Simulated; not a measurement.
## What other settings do to the phonons of TiO2 monolayer (2H)

Wanted: the effect of changed and faulty phonon settings on TiO2 monolayer (2H).

Calculated with an electronic-structure code; DFT PBE, scalar-relativistic, plane waves, PAW.

### 1. Starting point

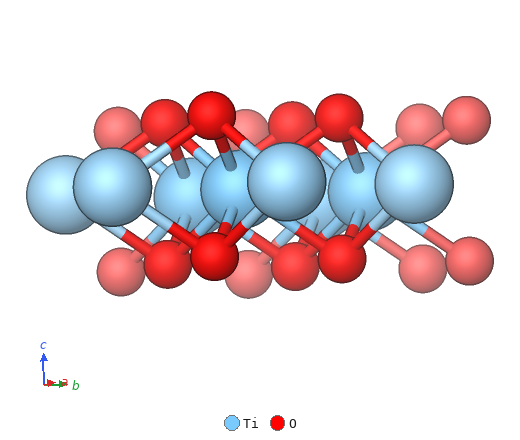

The starting structure, seen slightly off an axis (titanium blue, oxygen red). 2×2×1 cells are drawn. Some periodic images of atoms are drawn too.

The cell holds 3 atoms: 1 Ti and 2 O. Cell: a = 2.882 Å, b = 2.882 Å, c = 28.700 Å, α = 90.0°, β = 90.0°, γ = 120.0°. Vacuum lies along c.

As a file:

```cif
data_structure
_symmetry_space_group_name_H-M 'P 1'
_symmetry_Int_Tables_number 1
_cell_length_a 2.8820
_cell_length_b 2.8820
_cell_length_c 28.7000
_cell_angle_alpha 90.000
_cell_angle_beta 90.000
_cell_angle_gamma 120.000
_cell_volume 206.44
loop_
_atom_site_label
_atom_site_type_symbol
_atom_site_fract_x
_atom_site_fract_y
_atom_site_fract_z
_atom_site_occupancy
Ti1 Ti 0.33333 0.66667 0.34843 1
O2 O 0.66667 0.33333 0.38768 1
O3 O 0.66667 0.33333 0.30918 1
```

### 2. Linear response at the zone centre

The cell comes from relaxations at this level that are not shown. The zone centre comes first: it holds the modes that light can see, as far as symmetry allows. The response to a homogeneous field gives the Born charges and the dielectric tensor, and its change with displacement the Raman tensors.

input.yaml reads:

```yaml
crystal:
  lattice:
    - [2.8820051933, 0.0, 0.0]
    - [-1.4410025967, 2.4958897113, 0.0]
    - [0.0, 0.0, 28.7]
  atoms:
    - { symbol: Ti, position: [0.3333333333, 0.6666666667, 0.3484320557] }
    - { symbol: O, position: [0.6666666667, 0.3333333333, 0.3876845417] }
    - { symbol: O, position: [0.6666666667, 0.3333333333, 0.3091795698] }
  periodic: [true, true, false]
kpoints:
  mp_grid: { grid: [12, 12, 1] }
hamiltonian:
  xc: pbe
scf:
  occupations: { method: fixed }
output:
  eigenvalues: true
phonons:
  method: dfpt
  dielectric: true
  raman: true
```

Launch:

```sh
$ dft run input.yaml --threads 8 --pin off --max-ram 14336MiB --backend cpu --events-out ev --progress --plain --runs-dir out
```

Numbers of over 12 decimals in the logs are rounded to 6 here.

What it wrote:

```text
Warning: phonons.dielectric: true without phonons.rigid_motions: the static dielectric tensor ε⁰ will be withheld (ε∞, Z* and the rows of modes are given); for a crystal or a slab, whose only rigid motions are the translations, set phonons.rigid_motions: translations
Warning: crystal.symmetry: narrowed to the stabiliser of the run's FFT grids — unitary ops 12 → 6. A phonons.method: dfpt run fills in the rows of the dynamical matrix that it does not solve by its symmetry operations, which is exact only for operations that map its FFT grids onto themselves: filled in by any other, the frequencies could depend on the order in which like atoms are typed, or, by more than the grids' own error, on where the crystal sits among the grids' points. Excluded: 6 operations. The run can therefore solve more perturbations, solve them on more k-points, or both, and cost more. [rest of the remark cut]
Engine: dft, aarch64-unknown-linux-gnu
Pseudopotentials: kind: paw
Pseudopotential: Ti, paw, valence charge 12, recommended cutoff 420 eV (normal), Ti.paw
Pseudopotential: O, paw, valence charge 6, recommended cutoff 420 eV (normal), O.paw
Functional definition: PBE
  parameter kappa = 0.804
  parameter beta = 0.066725
  exchange = pbe_x(kappa = kappa, mu = beta*pi^2/3)
  correlation = pbe_c(beta = beta)
Crystal: 3 atoms, lattice volume = 206.444 Å³
Basis set: ecut = 420 eV, 4055 PW (Γ), exchange–correlation on 40×40×384 points (8 copies of the dense FFT grid, shifted against one another)
Bands: 16, of which v1, the nominal top of the filled ones, is band 12 counted from 1 (11 counted from 0)
Symmetry: 12 space group operations
k-points: 43 of 144 (irreducible under 2 space group operations, time reversal used)
Non-local potential: Ti, projectors of the file, l = 0: 3, l = 1: 2, l = 2: 3, l = 3: 1
Non-local potential: O, projectors of the file, l = 0: 2, l = 1: 2, l = 2: 1
PAW form: soft (Blöchl's): semilocal exchange-correlation on the pseudo side does not see the compensation charge
PAW one-centre angular grid: Ti, 590 points (default); XC on 64 Gauss nodes
PAW one-centre angular grid: O, 110 points (default); XC on 64 Gauss nodes
Initial density: superposition of atomic densities (neutral atoms: chi_scale 0, normalization atom), corrected by the library's trained network
Initial wavefunctions: pseudopotential atomic-orbital guess
Functional: x = pbe(κ = 0.804, μ = 0.219515), c = pbe(β = 0.066725)
SCF iter   1: F=—  HF=-3636.968455 eV  |F-HF|=—  |Δ(HF+E_count)|=         —  Δρ=6.01e-3  dr2=4.41e-2  ethr=1.77e-3  ⟨swp⟩=6.9  Hψ=4314  notcnv=0  defer=60
preconditioner: auto → none  [insulator: Δε(μ)=1.337 eV  Ē_g=9.703 eV  n_scr=16 (ndim 8)  ℏωp=10.3 eV  f_vac=0.819  ε∞_Penn≈2.1]
SCF iter   2: F=—  HF=-3636.965914 eV  |F-HF|=—  |Δ(HF+E_count)|=   2.54e-3  Δρ=5.59e-3  dr2=6.52e-2  ethr=1.84e-4  ⟨swp⟩=3.8  Hψ=1902  notcnv=0  defer=83
SCF iter   3: F=—  HF=-3636.962147 eV  |F-HF|=—  |Δ(HF+E_count)|=   3.77e-3  Δρ=4.03e-3  dr2=3.87e-2  ethr=1.84e-4  ⟨swp⟩=3.5  Hψ=1337  notcnv=0  defer=83
SCF iter   4: F=—  HF=-3636.957040 eV  |F-HF|=—  |Δ(HF+E_count)|=   5.11e-3  Δρ=1.63e-3  dr2=6.19e-3  ethr=1.61e-4  ⟨swp⟩=2.4  Hψ=996  notcnv=0  defer=82
SCF iter   5: F=—  HF=-3636.956580 eV  |F-HF|=—  |Δ(HF+E_count)|=   4.60e-4  Δρ=2.15e-4  dr2=3.62e-5  ethr=2.58e-5  ⟨swp⟩=2.9  Hψ=1214  notcnv=0  defer=86
SCF iter   6: F=—  HF=-3636.956655 eV  |F-HF|=—  |Δ(HF+E_count)|=   7.44e-5  Δρ=2.45e-4  dr2=1.02e-4  ethr=1.51e-7  ⟨swp⟩=3.9  Hψ=1801  notcnv=0  defer=86
SCF iter   7: F=—  HF=-3636.956637 eV  |F-HF|=—  |Δ(HF+E_count)|=   1.80e-5  Δρ=1.08e-4  dr2=2.08e-5  ethr=1.51e-7  ⟨swp⟩=2.9  Hψ=1168  notcnv=0  defer=83
SCF iter   8: F=—  HF=-3636.956636 eV  |F-HF|=—  |Δ(HF+E_count)|=   1.01e-6  Δρ=1.10e-5  dr2=1.82e-7  ethr=8.66e-8  ⟨swp⟩=3.1  Hψ=1198  notcnv=0  defer=77
SCF iter   9: F=—  HF=-3636.956710 eV  |F-HF|=—  |Δ(HF+E_count)|=   7.39e-5  Δρ=2.20e-6  dr2=4.91e-9  ethr=7.58e-10  ⟨swp⟩=3.5  Hψ=1554  notcnv=0  defer=71
SCF iter  10: F=—  HF=-3636.956710 eV  |F-HF|=—  |Δ(HF+E_count)|=   1.21e-9  Δρ=6.70e-7  dr2=3.86e-10  ethr=2.04e-11  ⟨swp⟩=3.4  Hψ=1494  notcnv=0  defer=69
SCF iter  11: F=-3636.956710 eV  HF=-3636.956710 eV  |F-HF|=3.14e-11  |Δ(HF+E_count)|=  1.89e-10  Δρ=1.09e-7  dr2=9.76e-12  ethr=1.00e-12  ⟨swp⟩=17.0  Hψ=6423  notcnv=0
SCF 1 converged in 11 iterations: F = -3636.956710 eV  dr2 = 9.76e-12
  greatest PAW one-centre occupation: 0.999 electrons in one spin orbital (limit 2), on the Ti atom at site 0 (counted from 0), in its partial waves of l = 0
DFPT response loops at Γ: preconditioner auto → none (the input reference at scf.mixing.eps_inf says where Resta's filter doesn't serve); β = 0.50; Broyden in place of MSR1
── the response to a field inside a basis, on 12×12×1 k-points: an SCF that follows is theirs, and a resumed run solves both again ──
Bands: 13, of which v1, the nominal top of the filled ones, is band 12 counted from 1 (11 counted from 0)
k-points: 42 of 144 (irreducible under 2 space group operations, time reversal used)
Initial density: handed on by an earlier stage of this run
Initial wavefunctions: pseudopotential atomic-orbital guess (no wavefunctions were taken with the density)
Eigensolver: Dense (42 Hₖ)
SCF iter   1: F=—  HF=-3636.956488 eV  |F-HF|=—  |Δ(HF+E_count)|=         —  Δρ=1.88e-4  dr2=1.42e-5  ethr=1.00e-1
preconditioner: auto → none  [insulator: Δε(μ)=1.220 eV  Ē_g=7.711 eV  n_scr=16 (ndim 8)  ℏωp=10.3 eV  f_vac=0.815  ε∞_Penn≈2.8]
SCF iter   2: F=—  HF=-3636.956492 eV  |F-HF|=—  |Δ(HF+E_count)|=   4.41e-6  Δρ=1.12e-4  dr2=2.27e-5  ethr=5.91e-8
SCF iter   3: F=—  HF=-3636.956497 eV  |F-HF|=—  |Δ(HF+E_count)|=   5.16e-6  Δρ=1.40e-4  dr2=4.37e-5  ethr=5.91e-8
SCF iter   4: F=—  HF=-3636.956491 eV  |F-HF|=—  |Δ(HF+E_count)|=   5.94e-6  Δρ=1.43e-5  dr2=1.64e-7  ethr=5.91e-8
SCF iter   5: F=—  HF=-3636.956491 eV  |F-HF|=—  |Δ(HF+E_count)|=   7.58e-8  Δρ=3.14e-6  dr2=5.70e-9  ethr=6.83e-10
SCF iter   6: F=-3636.956491 eV  HF=-3636.956491 eV  |F-HF|=3.82e-11  |Δ(HF+E_count)|=   4.89e-9  Δρ=1.66e-7  dr2=1.92e-11  ethr=2.37e-11
SCF 1 converged in 6 iterations: F = -3636.956491 eV  dr2 = 1.92e-11
DFPT response loops at Γ: mixed as the last ones told, above
DFPT response loops at Γ: mixed as the last ones told, above
DFPT response loops at Γ: mixed as the last ones told, above
SCF converged after 11 iterations
Free energy (F): -3636.956710 eV
Harris-Foulkes:  -3636.956710 eV  (|F-HF|=3.14e-11)
Internal energy: -3636.956710 eV  (E = F + TS)
E sigma→0 (E₀):  -3636.956710 eV
Fermi energy:    -8.542224 eV
--- Per-component energies (eV) ---
  E_band       = -612.657360
  E_kinetic    = 621.700557
  E_local      = -45814.778684  (includes V_loc(G=0)·N_el)
  E_nonlocal   = 99.745942
  E_hartree    = 22515.055178
  E_xc         = -245.739172
  E_vxc        = -311.135426  (∫ρ·V_xc dr)
  E_paw        = -1361.026082  (= ΣΔE_a)
  E_vpaw       = -238.305125  (= ΣTr[D̂ρ^β])
  E_aug_tail   = 0.004991  (compensation charges beyond the density's cutoff)
  E_ewald      = 20548.080560
  E_smearing   = -0.000000  (= −TS)
  E_closure    = 0.000000  (closes the sum)
  Σ components = -3636.956710   (vs F -3636.956710, Δ=0.00e0)
--- Band table (eV; the first three rows and the last of 43) ---
  k-point 0: bands = [... 8 lower, -11.4358, -10.1053, -10.1053, -8.7734, -5.3960, -4.3285, -4.3285, -4.2901]
  k-point 1: bands = [... 8 lower, -11.3505, -10.2772, -10.2103, -8.6855, -5.6234, -4.3864, -4.3227, -4.2089]
  k-point 2: bands = [... 8 lower, -11.1147, -10.6560, -10.4762, -8.5793, -6.1480, -4.4184, -4.4054, -4.0800]
  k-point 42: bands = [... 8 lower, -11.5373, -10.7644, -10.5245, -8.7512, -7.3252, -5.0028, -3.9187, -3.8465]
--- Phonons (Γ-DFPT): 6 representative perturbations + reference, on 43 of 144 k-points (Σ response iterations 32) ---
  ASR residual: 1.398e-4 → 0.000e0 eV/Å²; symmetrization residual: 1.027e-5 eV/Å²
  The last average, over the group as it would stand without the narrowing to the FFT grids, took up to 2.007e-6 eV/Å² of the zone centre's force constants
  ASR residual per site (eV/Å²): 6.40e-5 1.40e-4 5.82e-5
  Γ frequencies (cm⁻¹): -300.59 -300.59 0.00 0.00 0.00 404.46 404.46 602.86 717.76
  ε∞ (high-frequency dielectric tensor):
        1.972179     0.000000     0.000000
        0.000000     1.972179     0.000000
        0.000000     0.000000     1.117587
  α∞ (the layer's polarisability for a field applied outside it; Å, Gaussian; ε∞ is over the cell's 28.700 Å):
        2.220334     0.000000     0.000000
        0.000000     2.220334     0.000000
        0.000000     0.000000     0.268554
  ε⁰ (static dielectric tensor): not given — the deck does not say what the cell's rigid motions are, and on a molecule in a box or a wire the rigid rotations would enter the sum over the modes at Γ. For a crystal or a slab, whose only rigid motions are the translations, set phonons.rigid_motions: translations.
  Born effective charges Z* (e; rows j = field, columns β = displacement):
    site 0:
         4.91239    0.00000   -0.00000
         0.00000    4.91239   -0.00000
         0.00000    0.00000    0.62712
    site 1:
        -2.45619   -0.00000    0.00000
        -0.00000   -2.45619   -0.00000
         0.00000   -0.00000   -0.31356
    site 2:
        -2.45619   -0.00000   -0.00000
        -0.00000   -2.45619    0.00000
         0.00000    0.00000   -0.31356
  Z* charge neutrality: 2.539e-5 e pre-enforcement
  k-mesh period / interband length: 28.7 Å / 0.92 Å = 31.21 at k = (0.0000, 0.0000, 0.0000), direct gap 3.377 eV — 14 or more, which is no proof of convergence; an axis of the mesh has one division: compare the results on two meshes, or along an axis of vacuum in a longer cell
  Raman tensors (in the event stream and the table raman_tensors.tsv): an entry may err by 6.6e-2 Å², one of the second-order susceptibility by 9.4e-2 pm/V (basis, points and sum rule); their sum over the sites missed zero by 8.539e-5 Å² ahead of its enforcement
  optical modes at Γ without the LO–TO term, one row a degenerate level:
      ω (cm⁻¹)  modes    IR ((D/Å)²/amu)  static Raman (Å⁴/amu)  depolarisation
       -300.59      2             0.0000                14.2910           0.750
        404.46      2            58.0598               153.7912           0.750
        602.86      1             0.4731                 0.0000               —
        717.76      1             0.0000               257.0220           0.111
```

Run time: 83 s. Hardware: 8 threads of Arm Neoverse V1, shared host; peak memory 2.2 GiB; 9.6 min of CPU time.

This step gave:

```
gap on the k-mesh                                       : 1.217 eV
sum-rule residual before enforcement                    : 1.40e-4 eV/Å²
miss of the charge sum rule                             : 2.54e-5 e
point group                                             : -6m2
area per atom                                           : 2.398 Å²
highest optical mode at the zone centre (no LO-TO term) : 717.8 cm⁻¹
lowest optical zone-centre mode                         : -300.6 cm⁻¹
largest Born charge (third of the trace)                : 3.484 e
```

Without the LO-TO term. Patterns of degenerate modes are one choice out of their space. The modes at Γ (shares of kinetic energy by element, %) (negative means imaginary):

```
mode  frequency (cm⁻¹)  symmetry  Ti %  O %
   1            -300.6       E''     0  100
   2            -300.6       E''     0  100
   3               0.0  acoustic    60   40
   4               0.0  acoustic    60   40
   5               0.0  acoustic    60   40
   6             404.5        E'    40   60
   7             404.5        E'    40   60
   8             602.9      A2''    40   60
   9             717.8       A1'     0  100
```

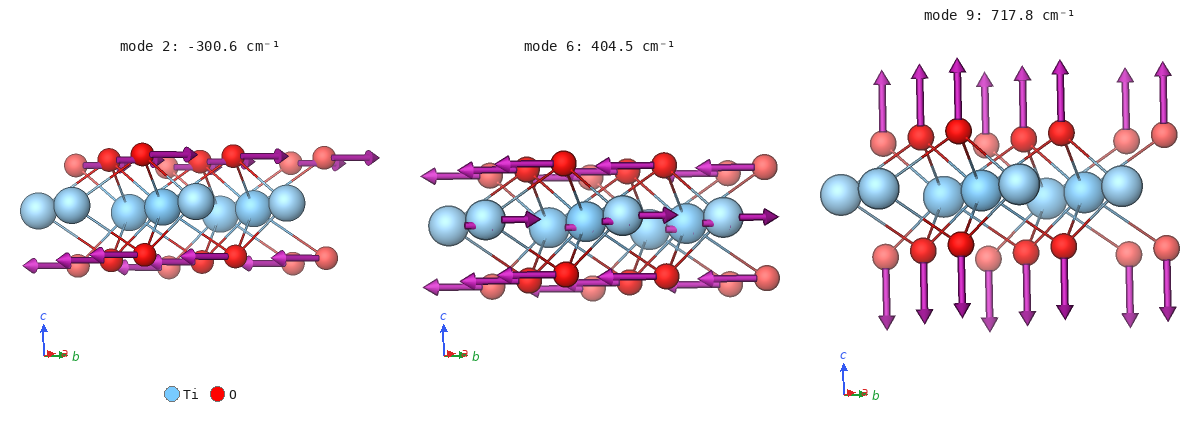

Displacement patterns of modes 2, 6 and 9 at Γ; arrows are exaggerated. 2×2×1 cells are drawn. Some periodic images of atoms are drawn too.

Before it was imposed, the acoustic sum rule was missed by 1.4e-4 eV/Å² and the charge sum rule by 2.5e-5 e. Small misses are needed for a sound result but don't prove that mesh and cutoff are converged. The lowest optical mode is imaginary, 300.6i cm⁻¹, so the energy falls along it.

### 3. The dispersion

Stability and thermal properties need the whole zone. Linear response on a 6×6×1 q mesh gives force constants as far as a supercell of that size would, and the tensors from the zone-centre run are typed in so that the long-range dipole term is interpolated apart.

input.yaml, the sections that differ from step 2:

```yaml
phonons:
  method: dfpt
  qmesh: [6, 6, 1]
  temperatures: { t_max: 1000, t_step: 50 }
  qpath:
    path:
      - [0.0, 0.0, 0.0]
      - [0.5, 0.0, 0.0]
      - [0.33333333, 0.33333333, 0.0]
      - [0.0, 0.0, 0.0]
    npoints: 10
  isolated: true
  non_analytic_term:
    high_frequency_dielectric_tensor: [[1.9722, 0.0, 0.0], [0.0, 1.9722, 0.0], [0.0, 0.0, 1.1176]]
    born_effective_charges:
      - { species: Ti, tensor: [[4.9124, 0.0, 0.0], [0.0, 4.9124, 0.0], [0.0, 0.0, 0.6271]] }
      - { species: O, tensor: [[-2.4562, 0.0, 0.0], [0.0, -2.4562, 0.0], [0.0, 0.0, -0.3136]] }
      - { species: O, tensor: [[-2.4562, 0.0, 0.0], [0.0, -2.4562, 0.0], [0.0, 0.0, -0.3136]] }
    source: "zone-centre run at this cell"
# crystal, kpoints, hamiltonian, scf, output: as in step 2
```

What it wrote:

```text
Warning: phonons: the dynamical matrix that this run interpolates holds no multipole term above the dipole-dipole one, and a site of this crystal is no centre of inversion, so its interpolated transverse optical and acoustic branches and sound speeds can stay off near Gamma, and the density of states and the thermodynamics with them. What a run solves at a wave vector of phonons.qpoints, Gamma apart, where the deck admits one, is free of this, and under fd what a larger phonons.supercell samples
[...]
Crystal: 3 atoms, lattice volume = 206.444 Å³
Basis set: ecut = 420 eV, 4055 PW (Γ), exchange–correlation on 40×40×384 points (8 copies of the dense FFT grid, shifted against one another)
Bands: 16, of which v1, the nominal top of the filled ones, is band 12 counted from 1 (11 counted from 0)
Symmetry: 12 space group operations
k-points: 19 of 144 (irreducible under 6 space group operations, time reversal used)
[...]
SCF iter   1: F=—  HF=-3636.968076 eV  |F-HF|=—  |Δ(HF+E_count)|=         —  Δρ=6.03e-3  dr2=4.46e-2  ethr=1.77e-3  ⟨swp⟩=6.9  Hψ=1910  notcnv=0  defer=24
[...]
SCF iter  13: F=-3636.956710 eV  HF=-3636.956710 eV  |F-HF|=2.50e-11  |Δ(HF+E_count)|=  6.37e-12  Δρ=4.79e-8  dr2=6.17e-12  ethr=1.00e-12  ⟨swp⟩=14.3  Hψ=2985  notcnv=0
SCF 1 converged in 13 iterations: F = -3636.956710 eV  dr2 = 6.17e-12
[...]
NSCF: frozen V_eff on 19 k-points
[...]
DFPT response loops at q = (0, 0, 0) (fractional): preconditioner auto → none (the input reference at scf.mixing.eps_inf says where Resta's filter doesn't serve); β = 0.50; Broyden in place of MSR1
[...]
SCF converged after 13 iterations
Free energy (F): -3636.956710 eV
[...]
Internal energy: -3636.956710 eV  (E = F + TS)
E sigma→0 (E₀):  -3636.956710 eV
Fermi energy:    -8.542223 eV
[...]
--- Band table (eV; the first three rows and the last of 19) ---
  k-point 0: bands = [... 8 lower, -11.4358, -10.1053, -10.1053, -8.7734, -5.3960, -4.3285, -4.3285, -4.2901]
  k-point 1: bands = [... 8 lower, -11.3505, -10.2772, -10.2103, -8.6855, -5.6234, -4.3864, -4.3227, -4.2089]
  k-point 2: bands = [... 8 lower, -11.1147, -10.6560, -10.4762, -8.5793, -6.1480, -4.4184, -4.4054, -4.0800]
  k-point 18: bands = [... 8 lower, -11.6520, -11.5360, -10.2479, -8.9477, -7.1766, -5.5715, -3.6424, -3.5689]
--- Phonons (Γ-DFPT): 6 representative perturbations + reference (Σ response iterations 33) ---
  ASR residual: 8.969e-5 → 0.000e0 eV/Å²; symmetrization residual: 6.086e-6 eV/Å²
[...]
ASR residual per site (eV/Å²): 4.97e-5 8.97e-5 4.78e-5
  Γ frequencies (cm⁻¹): -300.59 -300.59 0.00 0.00 0.00 404.46 404.46 602.86 717.76
--- Phonons (arbitrary-q DFPT): 7 irreducible q on the 6×6×1 mesh ---
  q = [0.0000, 0.0000, 0.0000] (star 1, of the zone-centre solve; hermiticity 4.75e-7, symmetrization 5.35e-11, taken by the last average 6.88e-8): -300.59 -300.59 0.00 0.00 0.00 404.46 404.46 602.86 717.76
  q = [0.0000, 0.1667, 0.0000] (star 6, 9 solved perturbations on 78 of 144 k-point pairs; hermiticity 3.85e-7, symmetrization 7.24e-11, taken by the last average 6.09e-8): -246.75 -244.98 65.10 111.47 214.13 389.09 540.90 627.19 714.30
[...]
q = [0.1667, 0.1667, 0.0000] (star 6, 6 solved perturbations in 666 linear systems a pass and spin channel, the states on 144 of 144 k-point pairs; hermiticity 1.47e-7, symmetrization 7.34e-11, taken by the last average 6.36e-8): -233.25 -108.81 200.10 221.51 321.47 377.76 478.29 614.91 711.32
[...]
sum rule: each row above includes the acoustic sum rule's correction from the zone centre's row sums; it moved no ω² by more than (1.23 cm⁻¹)²
  mesh force constants: q→R imaginary residual 4.79e-19; ASR residual 8.969e-5 → 0.000e0 eV/Å²; symmetrization residual 1.066e-14 eV/Å²
  interpolated dispersion: 31 rows × 9 modes
  density of states and harmonic sums: on the 30×30×1 q-mesh, interpolated from the force constants of a 6×6×1 supercell (with the dipole–dipole term of supplied tensors)
  largest difference from the sums on the solved wave vectors: F 1.38e-3 eV, S 5.99e-6 and C_V 4.53e-6 eV/K
  zero-point energy: 0.190241 eV/cell   skipped modes (ω ≤ 0): 131, of them read as no rigid motion or as one in doubt: 128 (1.388e0 modes/cell left out, lowest -300.59 cm⁻¹)   left out of the sums: 1.55e-1 of the cell's modes: C_V's classical limit lies that fraction below 3 k_B per atom; for a crystal, a wire or a layer, F and S can be off by more, and a phonons.interpolated_qmesh denser along its periods is the remedy for the sampling
```

It took 3.5 min on 8 threads; peak memory 1.5 GiB.

This step gave:

```
sum-rule residual before enforcement                    : 8.97e-5 eV/Å²
lowest frequency on the path                            : -300.6 cm⁻¹
highest frequency on the path or at a solved wavevector : 717.8 cm⁻¹
lowest mode on the q mesh (acoustic modes at Γ apart)   : -300.6 cm⁻¹
```

Frequencies (cm⁻¹) solved at each irreducible wavevector; negative means imaginary. Frequencies by wavevector, by row:

```
q in reciprocal lattice units  star  mode 1  mode 2  mode 3  mode 4  mode 5  mode 6  mode 7  mode 8  mode 9
                        0 0 0     1  -300.6  -300.6       0       0       0   404.5   404.5   602.9   717.8
                   0 0.1667 0     6  -246.8    -245    65.1   111.5   214.1   389.1   540.9   627.2   714.3
                   0 0.3333 0     6  -233.9    26.6   204.9   242.2   356.9   397.8   459.3   604.1   711.8
                     0 -0.5 0     3  -259.7   178.9   249.7   315.3   335.2   423.5   514.5   544.4     710
              0.1667 0.1667 0     6  -233.2  -108.8   200.1   221.5   321.5   377.8   478.3   614.9   711.3
              0.1667 0.3333 0    12  -271.7   185.9   299.9   310.4   354.6   427.4   457.5   562.8   707.1
              0.3333 0.3333 0     2  -296.3   230.2   334.7   336.8   414.6   443.4     447     512   702.8
```

Symmetry leaves 7 wavevectors to solve. The lowest mode among them, the acoustic zeros apart, lies at Γ and is imaginary, 300.6i cm⁻¹, so the energy falls along it.

(Continued in part 2 of 2.)

[Logs are printed without paths, hosts, clocks, repeated set-up lines and the standing remarks that a program may print on its own settings, such as how far it seeks lower states.]

[Hosts, paths, dates, database ids (printed as entryN), source tags and the programs' standing remarks are cut or masked in the printed files.]
